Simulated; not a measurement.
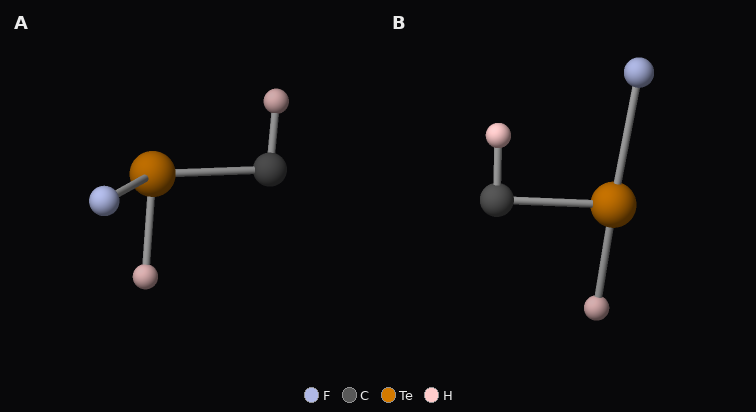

2 stationary structures of one formula. State: charge −1, singlet. Geometries: PBE-D4/def2-SVPD. Electronic energies: PBE-D4/def2-SVPD, without zero-point energy. No frequency run is at hand to confirm each as a minimum.

Rank them by energy, lowest first.

B is lowest (Cs); A lies 1.5 kJ/mol above it (C1).

Of two timed runs behind this (inputs of 5 atoms), the shorter needed 17 s of wall time and the longer 58 s, on 2 threads of Arm Neoverse V1. The hosts were shared, so the times are rough. The program was a development build.
